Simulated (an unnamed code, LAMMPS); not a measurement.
# Squeezing and shearing amorphous TiO2 (84 atoms), part 4 of 4

How stiff is amorphous TiO2 (84 atoms), and how do its levels respond to strain?

unnamed code; Kohn-Sham DFT, PBE, PAW (set soft_1), plane waves.

The cell: 28 Ti and 56 O. The quench rate of 10 K/ps is many orders above laboratory rates. The network of bonds at the start is that of the classical potential that made the cell. Only the Γ point is sampled.

So far. Step 11 (Compressed by 1 % along x): The relaxation converged after 3 steps, 0.0521 eV below its start, with a largest force component of 0.045 eV/Å. Step 11 (Compressed by 1 % along x): Compressed by 1 % along x: the energy stands 0.0472 eV above that of the reference, at a pressure of 0.863 GPa.

### 12. Sheared by 2 % in xy

A shear of the relaxed cell gives the modulus that volume changes can't reach.

input.yaml reads:

```yaml
crystal:
  lattice:
    - [10.29769, 0.01793, -0.33003]
    - [0.02533, 11.03794, 0.26138]
    - [-0.32742, 0.25808, 10.06388]
  atoms:
    [... the 84 atom lines of step 4 ...]
kpoints:
  mp_grid: { grid: [1, 1, 1] }
hamiltonian:
  xc: pbe
  pseudopotentials: { kind: paw, paw: { folder: soft_1 } }
scf:
  occupations: { method: fixed }
output:
  forces: true
  eigenvalues: true
  stress: true
relax:
  f_tol: 0.05
  max_steps: 70
```

The run is started by

```console
dft run input.yaml --threads 4 --pin off --max-ram 8192MiB --backend cpu --events-out ev --progress --plain --runs-dir out
```

Numbers of over 12 decimals in the logs are rounded to 6 here.

Log:

```text
[...]
Crystal: 84 atoms, lattice volume = 1142.018 Å³
Basis set: ecut = 420 eV, 22331 PW (Γ), exchange–correlation on 144×150×144 points (8 copies of the dense FFT grid, shifted against one another)
Bands: 420, of which v1, the nominal top of the filled ones, is band 336 counted from 1 (335 counted from 0)
Symmetry: 1 space group operations
[...]
k-points: 1
[...]
SCF iter   1: F=—  HF=-101886.721692 eV  |F-HF|=—  |Δ(HF+E_count)|=         —  Δρ=5.72e-2  dr2=4.65e1  ethr=3.10e-3  ⟨swp⟩=3.0  Hψ=1216  notcnv=0  defer=71
[...]
SCF iter  11: F=—  HF=-101876.637907 eV  |F-HF|=—  |Δ(HF+E_count)|=   2.33e-4  Δρ=9.94e-5  dr2=1.45e-4  ethr=4.97e-8  ⟨swp⟩=2.0  Hψ=528  notcnv=0  defer=82
SCF iter  12: F=-101876.637935 eV  HF=-101876.637931 eV  |F-HF|=3.86e-6  |Δ(HF+E_count)|=   2.39e-5  Δρ=4.00e-5  dr2=2.55e-5  ethr=9.30e-9  ⟨swp⟩=10.0  Hψ=2036  notcnv=0
SCF 1 converged in 12 iterations: F = -101876.637935 eV  dr2 = 2.55e-5
[...]
relax step   1: F+E_penalty+E_count = -101876.63793511 eV  Δ(F+E_penalty+E_count) = +0.000e0 eV  max|allowed force component| = 5.071e-1 eV/Å  Δτ_max = 0.0000 Å  (12 SCF iters, dr2 threshold 6.25e-5 eV, accepted)
[...]
relax step   2: F+E_penalty+E_count = -101876.71088961 eV  Δ(F+E_penalty+E_count) = -7.295e-2 eV  max|allowed force component| = 1.940e-1 eV/Å  Δτ_max = 0.0254 Å  (7 SCF iters, dr2 threshold 1.61e-5 eV, accepted)
[...]
relax step   3: F+E_penalty+E_count = -101876.46507021 eV  Δ(F+E_penalty+E_count) = +2.458e-1 eV  max|allowed force component| = 7.048e-1 eV/Å  Δτ_max = 0.1965 Å  (13 SCF iters, rejected (line search))
relax step   4: F+E_penalty+E_count = -101876.73398940 eV  Δ(F+E_penalty+E_count) = -2.310e-2 eV  max|allowed force component| = 8.574e-2 eV/Å  Δτ_max = 0.0601 Å  (13 SCF iters, accepted)
relax step   5: F+E_penalty+E_count = -101876.73594514 eV  Δ(F+E_penalty+E_count) = -1.956e-3 eV  max|allowed force component| = 8.309e-2 eV/Å  Δτ_max = 0.0553 Å  (11 SCF iters, accepted)
[...]
relax step   6: F+E_penalty+E_count = -101876.74016203 eV  Δ(F+E_penalty+E_count) = -4.217e-3 eV  max|allowed force component| = 3.696e-2 eV/Å  Δτ_max = 0.0424 Å  (10 SCF iters, accepted)
SCF converged after 10 iterations
Free energy (F): -101876.740162 eV
[...]
Internal energy: -101876.740162 eV  (E = F + TS)
E sigma→0 (E₀):  -101876.740162 eV
Fermi energy:    4.952605 eV
[...]
Σ components = -101876.740162   (vs F -101876.740162, Δ=0.00e0)
--- Forces (eV/Å), atoms counted from 1 ---
  atom   1  Ti    -0.01675600    -0.00228618    -0.00489087
  atom   2  Ti    -0.00295447    -0.00694445     0.02368883
  atom   3  Ti     0.01846755    -0.00242582    -0.00633781
  atom   4  Ti     0.00302138    -0.00162294    -0.00871001
[...]
atom  84  O      0.00413570    -0.00306949     0.01012033
  max |Σ_I F_I| component: 2.00e-4 eV/Å
--- Stress (GPa, compression-positive) ---
       -0.152800      -0.505900       0.024091
       -0.505900      -0.105407       0.005372
        0.024091       0.005372      -0.007251
  P = ⅓ Tr σ = -0.0885 GPa (-0.885 kbar)
--- Band table (eV) ---
[...]
--- Relaxed structure (6 steps of the walk, 5 accepted, 0 SCFs on fresh bases) ---
  F+E_penalty+E_count = -101876.74016203 eV   max|allowed force component| = 3.696e-2 eV/Å
  atoms:
    - { symbol: Ti, position: [0.191724, 0.132978, 0.170920] }
    - { symbol: Ti, position: [0.953866, 0.190075, 0.414874] }
    - { symbol: Ti, position: [0.906330, 0.979721, 0.682260] }
    - { symbol: Ti, position: [0.532717, 0.561645, 0.045885] }
[...]
- { symbol: O, position: [0.00336287, 0.344997, 0.452195] }
```

Wall time 2.1 min (4 threads of Arm Neoverse V1, shared host); peak memory 1.6 GiB; 7.9 min of CPU time.

The relaxation converged after 6 steps, 0.102 eV below its start, with a largest force component of 0.037 eV/Å.

Sheared by 2 % in xy: the energy stands 0.0376 eV above that of the reference, at a pressure of -0.0885 GPa.

### 13. Pressure against volume

Atoms are relaxed at each volume, in the scaled cell.

| volume change (%) | volume (Å³/atom) | energy change (meV/atom) | pressure (GPa) | largest move on relaxing (Å) | bonds | gap (eV) |
| --- | --- | --- | --- | --- | --- | --- |
| -10 | 12.237 | 31.57 | 6.96 | 0.60 | 145 | 2.92 |
| -6 | 12.781 | 11.63 | 4.55 | 0.36 | 141 | 2.94 |
| -3 | 13.189 | 2.99 | 2.32 | 0.10 | 139 | 2.91 |
| +0 | 13.597 | 0.00 | 0.01 | - | 139 | 2.88 |
| +3 | 14.005 | 2.53 | -1.97 | 0.10 | 139 | 2.85 |
| +6 | 14.413 | 8.34 | -2.30 | 0.59 | 131 | 2.87 |

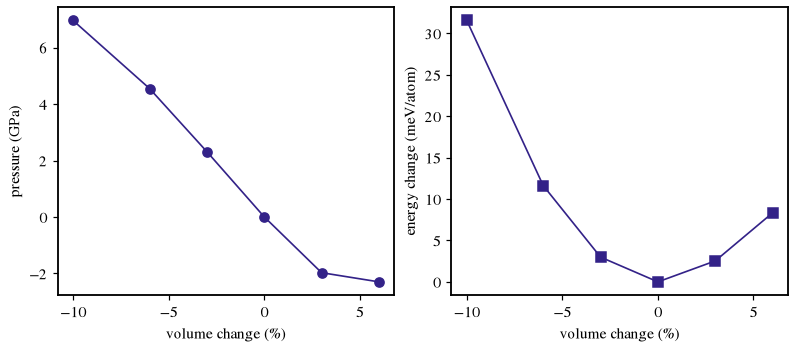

Pressure and energy against volume.

### 14. Uniaxial strain and shear

Stress (GPa, compression positive) less that of the relaxed cell, atoms relaxed:

| strain | xx | yy | zz | xy | energy change (meV/atom) |
| --- | --- | --- | --- | --- | --- |
| stretched by 1 % along x | -1.272 | -0.520 | -0.593 | -0.072 | 0.53 |
| compressed by 1 % along x | 1.354 | 0.588 | 0.627 | 0.070 | 0.56 |
| sheared by 2 % in xy | -0.143 | -0.137 | -0.004 | -0.502 | 0.45 |

### 15. Findings

The bulk modulus, from the slope of pressure against ln V over the three points nearest the relaxed volume, is 71.4 GPa; between neighbouring points the slope runs 55, 71, 76, 67 and 11 GPa from the smallest volume up, without a steady fall, so no pressure derivative is given. The count of bonds runs from 131 to 145 over the series, so at some points contacts cross the cutoffs. At -10 % and +6 % some atom moved by over 0.5 Å on relaxing, so those points may sit in another local minimum. The gap goes from 2.92 eV at the smallest volume to 2.87 eV at the largest, -0.5 eV per unit of ln V by a straight line, not monotonically (lowest 2.85, highest 2.94 eV), on the run's k-points. In the Cartesian axes of the cell, finite differences give C11 = 131, C12 = 55.4, C13 = 61.0 and C66 = 25.1 GPa (the shear of 2 % is the engineering strain, εxy = 0.01). The mean of C11, C12 and C13, which equals the bulk modulus in a cubic or isotropic solid, is 82.6 GPa: it lies 16 % over the bulk modulus from the volumes. For an isotropic solid C66 would equal (C11 − C12)/2 = 37.9 GPa; so small a sample needn't be isotropic, and C66 rests on one shear. With the bulk modulus and C66 as K and G, Young's modulus would be about 67 GPa and Poisson's ratio 0.34.

Caveats: Strains are finite and relaxations stop at the force tolerance of the input, which can leave moduli too stiff; they are those of a static cell at zero temperature. Volumes are changed with the cell's shape held, so in an anisotropic solid the modulus lies over the one under free hydrostatic load. The program notes that the SCF threshold of the relaxations is loose for the stress.

The DFT runs together took 28 min of wall time.

[Logs are printed without paths, hosts, clocks, repeated set-up lines and the standing remarks that a program may print on its own settings, such as how far it seeks lower states.]

[Hosts, paths, dates, database ids (printed as entryN), source tags and the programs' standing remarks are cut or masked in the printed files.]
